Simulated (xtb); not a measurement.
# C2H9BNO− (SMILES CC[BH-](N)O): levels of theory compared

Aim: a comparison of 3 runs (GFN2-xTB, GFN0-xTB, GFN1-xTB) of C2H9BNO−. 

The calculation is run with xtb 6.7.1.

## (1) The structure to begin with

C2H9BNO− has 14 atoms, charge -1, and is taken as a singlet. SMILES: `CC[BH-](N)O`. The start is not the relaxed shape. At this shape the atoms don't form one bonded unit as the SMILES string has it.

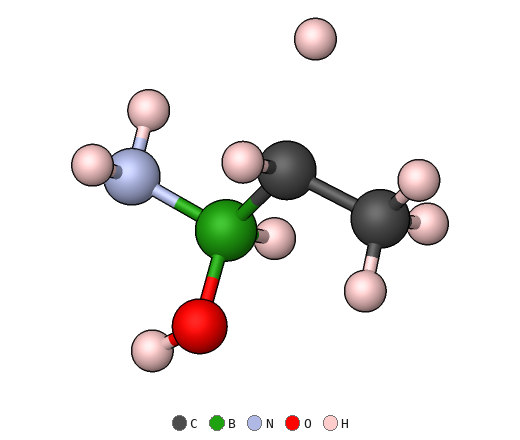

Viewed from a chosen angle; carbon dark grey, boron green, nitrogen light blue, oxygen red, hydrogen pink.

## (2) Energy and forces at GFN2-xTB (run 1)

Contents of struc.xyz:

```xyz
14
C2H9BNO
C     -0.866384     1.597969    -1.080143
C      0.132616     0.785409    -0.266713
B      0.597916    -0.622021    -1.020603
N      1.598576    -1.438151    -0.131823
O      1.286946    -0.266921    -2.301793
H     -1.776774     1.019659    -1.238203
H     -0.437034     1.818139    -2.055013
H     -1.141944     2.545739    -0.596383
H      1.010206     1.415359    -0.072573
H     -0.667110     0.383530     1.500010
H     -0.383344    -1.348411    -1.223993
H      1.152366    -1.657071     0.755097
H      2.388846    -0.840351     0.100687
H      1.725666    -1.070971    -2.576063
```

Command:

```
$ xtb struc.xyz --json --grad -c -1 > out.txt
```

What it wrote:

```text
* xtb version 6.7.1
   ID    Z sym.   atoms
    1    6 C      1, 2
    2    5 B      3
    3    7 N      4
    4    8 O      5
    5    1 H      6-14

           -------------------------------------------------
          |                Calculation Setup                |
           -------------------------------------------------

          program call               : xtb struc.xyz --json --grad -c -1
          coordinate file            : struc.xyz
          omp threads                :                     1

molecular fragmentation (1/2 indicates fragments):
11111111121111
# atoms in fragment 1/2:    13     1
 fragment masses (1/2) :       72.90        1.01
CMA distance (Bohr)    :   5.340
constraining FC (au)   :  0.0500

           -------------------------------------------------
          |                 G F N 2 - x T B                 |
           -------------------------------------------------

[... 2 lines left out ...]
        zeta-weighting                 0.500000
[... 34 lines left out ...]
          :  -> SCF convergence          0.1000000E-05 Eh   :
          :  -> wf. convergence          0.1000000E-03 e    :
[... 12 lines left out ...]
   *** convergence criteria satisfied after 12 iterations ***
[... 28 lines left out ...]
         :: total energy             -17.207180953269 Eh    ::
[... 64 lines left out ...]
Topologies differ in total number of bonds
Writing topology from bond orders to xtbtopo.mol

molecular dipole:
                 x           y           z       tot (Debye)
 q only:       -0.608       0.607       0.641
   full:       -0.592       1.012       0.979       3.883
molecular quadrupole (traceless):
                xx          xy          yy          xz          yz          zz
 q only:        2.099       2.410       2.704       5.353      -1.858      -4.803
  q+dip:        2.909       3.848       1.773       5.569      -2.063      -4.681
   full:        2.812       3.424       1.514       5.467      -2.250      -4.327

           -------------------------------------------------
          | TOTAL ENERGY              -17.207180953269 Eh   |
          | GRADIENT NORM               0.064998596173 Eh/α |
          | HOMO-LUMO GAP               1.702910150823 eV   |
           -------------------------------------------------

------------------------------------------------------------------------
------------------------------------------------------------------------
 total:
 * wall-time:     0 d,  0 h,  0 min,  0.018 sec
 *  cpu-time:     0 d,  0 h,  0 min,  0.018 sec
 * ratio c/w:     1.000 speedup
 SCF:
 * wall-time:     0 d,  0 h,  0 min,  0.007 sec
 *  cpu-time:     0 d,  0 h,  0 min,  0.007 sec
 * ratio c/w:     1.000 speedup
```

Standard error:

```text
normal termination of xtb
```

Wall time 0.048 s (1 thread of Intel Xeon Platinum 8375C at 2.90GHz (Ice Lake), shared host).

## (3) Energy and forces at GFN0-xTB (run 2)

Contents of mol.coord:

```
$coord
     -1.637228478758      3.019723765642     -2.041174445432  c
      0.250607919743      1.484207905816     -0.504014523877  c
      1.129897485532     -1.175449333766     -1.928660151971  b
      3.020870829400     -2.717711515857     -0.249109366927  n
      2.431975477183     -0.504407586911     -4.349758365581  o
     -3.357616245356      1.926876250510     -2.339864556690  h
     -0.825874567150      3.435784766501     -3.883411752546  h
     -2.157961409660      4.810749494779     -1.127000535383  h
      1.909012669454      2.674640878024     -0.137143094042  h
     -1.260655194999      0.724766660578      2.834608084200  h
     -0.724415171519     -2.548127493433     -2.313011548459  h
      2.177656135331     -3.131410359060      1.426926527527  h
      4.514264693908     -1.588033238555      0.190270854310  h
      3.261036122578     -2.023841877417     -4.868053549782  h
$end
```

Command:

```
$ xtb mol.coord --grad --gfn0 --chrg -1 > out.txt
```

What it wrote:

```text
* xtb version 6.7.1
   ID    Z sym.   atoms
    1    6 c      1, 2
    2    5 b      3
    3    7 n      4
    4    8 o      5
    5    1 h      6-14

           -------------------------------------------------
          |                Calculation Setup                |
           -------------------------------------------------

          program call               : xtb mol.coord --grad --gfn0 --chrg -1
          coordinate file            : mol.coord
          omp threads                :                     1

molecular fragmentation (1/2 indicates fragments):
11111111121111
# atoms in fragment 1/2:    13     1
 fragment masses (1/2) :       72.90        1.01
CMA distance (Bohr)    :   5.340
constraining FC (au)   :  0.0500
########################################################################
[WARNING] Please study the warnings concerning your input carefully
-1- prog_main_parseArguments: The use of '--gfn0' is discouraged, please use '--gfn 0' next time
########################################################################

[... 6 lines left out ...]
        zeta-weighting                 1.000000
[... 60 lines left out ...]
         :: total energy             -18.168901139437 Eh    ::
[... 66 lines left out ...]
Topologies differ in total number of bonds
Writing topology from bond orders to xtbtopo.mol

 dipole moment from electron density (au)
     X       Y       Z
  -0.6368   1.5432   0.7448  total (Debye):    4.646

           -------------------------------------------------
          | TOTAL ENERGY              -18.168901139437 Eh   |
          | GRADIENT NORM               0.070506043022 Eh/α |
          | HOMO-LUMO GAP               2.307002885617 eV   |
           -------------------------------------------------

------------------------------------------------------------------------
------------------------------------------------------------------------
 total:
 * wall-time:     0 d,  0 h,  0 min,  0.017 sec
 *  cpu-time:     0 d,  0 h,  0 min,  0.017 sec
 * ratio c/w:     1.000 speedup
 SCF:
 * wall-time:     0 d,  0 h,  0 min,  0.005 sec
 *  cpu-time:     0 d,  0 h,  0 min,  0.005 sec
 * ratio c/w:     1.000 speedup
```

Standard error:

```text
normal termination of xtb
```

It took 0.049 s on 1 thread of Intel Xeon Platinum 8375C at 2.90GHz (Ice Lake), shared host.

## (4) Energy and forces at GFN1-xTB (run 3)

Contents of .CHRG:

```
-1
```

Contents of .UHF:

```
0
```

Contents of coord:

```
$coord
     -1.637228478758      3.019723765642     -2.041174445432  c
      0.250607919743      1.484207905816     -0.504014523877  c
      1.129897485532     -1.175449333766     -1.928660151971  b
      3.020870829400     -2.717711515857     -0.249109366927  n
      2.431975477183     -0.504407586911     -4.349758365581  o
     -3.357616245356      1.926876250510     -2.339864556690  h
     -0.825874567150      3.435784766501     -3.883411752546  h
     -2.157961409660      4.810749494779     -1.127000535383  h
      1.909012669454      2.674640878024     -0.137143094042  h
     -1.260655194999      0.724766660578      2.834608084200  h
     -0.724415171519     -2.548127493433     -2.313011548459  h
      2.177656135331     -3.131410359060      1.426926527527  h
      4.514264693908     -1.588033238555      0.190270854310  h
      3.261036122578     -2.023841877417     -4.868053549782  h
$end
```

Command:

```
$ xtb coord --grad --gfn 1 --json -P 1 > out.txt
```

What it wrote:

```text
* xtb version 6.7.1
   ID    Z sym.   atoms
    1    6 c      1, 2
    2    5 b      3
    3    7 n      4
    4    8 o      5
    5    1 h      6-14

           -------------------------------------------------
          |                Calculation Setup                |
           -------------------------------------------------

          program call               : xtb coord --grad --gfn 1 --json -P 1
          coordinate file            : coord
          omp threads                :                     1

molecular fragmentation (1/2 indicates fragments):
11111111121111
# atoms in fragment 1/2:    13     1
 fragment masses (1/2) :       72.90        1.01
CMA distance (Bohr)    :   5.340
constraining FC (au)   :  0.0500

           -------------------------------------------------
          |                 G F N 1 - x T B                 |
           -------------------------------------------------

[... 2 lines left out ...]
        zeta-weighting                 0.000000
[... 33 lines left out ...]
          :  -> SCF convergence          0.1000000E-05 Eh   :
          :  -> wf. convergence          0.2000000E-04 e    :
[... 12 lines left out ...]
   *** convergence criteria satisfied after 11 iterations ***
[... 28 lines left out ...]
         :: total energy             -18.542131057268 Eh    ::
[... 59 lines left out ...]
Topologies differ in total number of bonds
Writing topology from bond orders to xtbtopo.mol

 dipole moment from electron density (au)
     X       Y       Z
  -0.7453   0.8338   1.7377  total (Debye):    5.252

           -------------------------------------------------
          | TOTAL ENERGY              -18.542131057268 Eh   |
          | GRADIENT NORM               0.081279088532 Eh/α |
          | HOMO-LUMO GAP               2.039442047951 eV   |
           -------------------------------------------------

------------------------------------------------------------------------
------------------------------------------------------------------------
 total:
 * wall-time:     0 d,  0 h,  0 min,  0.019 sec
 *  cpu-time:     0 d,  0 h,  0 min,  0.019 sec
 * ratio c/w:     1.000 speedup
 SCF:
 * wall-time:     0 d,  0 h,  0 min,  0.012 sec
 *  cpu-time:     0 d,  0 h,  0 min,  0.012 sec
 * ratio c/w:     1.000 speedup
```

Standard error:

```text
normal termination of xtb
```

Run time: 0.048 s. Hardware: 1 thread of Intel Xeon Platinum 8375C at 2.90GHz (Ice Lake), shared host.

## (5) Overview of the runs

| run | level | energy (Eh) | HOMO energy (eV) | LUMO energy (eV) | HOMO–LUMO gap (eV) | wall time |
| --- | --- | --- | --- | --- | --- | --- |
| 1 | GFN2-xTB | -17.207181 | -4.19 | -2.48 | 1.70 | 0.048 s |
| 2 | GFN0-xTB | -18.168901 | -11.46 | -9.15 | 2.31 | 0.049 s |
| 3 | GFN1-xTB | -18.542131 | -4.67 | -2.63 | 2.04 | 0.048 s |

## (6) Outcome

| quantity | value |
| --- | --- |
| run 3: total energy | -18.54213 Eh |
| run 3: HOMO energy | -4.67 eV |
| run 3: LUMO energy | -2.63 eV |
| run 3: HOMO–LUMO gap | 2.04 eV |
| run 3: dispersion energy | -11.85 kJ/mol |
| run 3: largest force on an atom | 3.481 eV/Å |

In words: The HOMO–LUMO gap runs from 1.70 eV (GFN2-xTB) to 2.31 eV (GFN0-xTB). All runs together took 0.15 s, the longest 0.049 s.
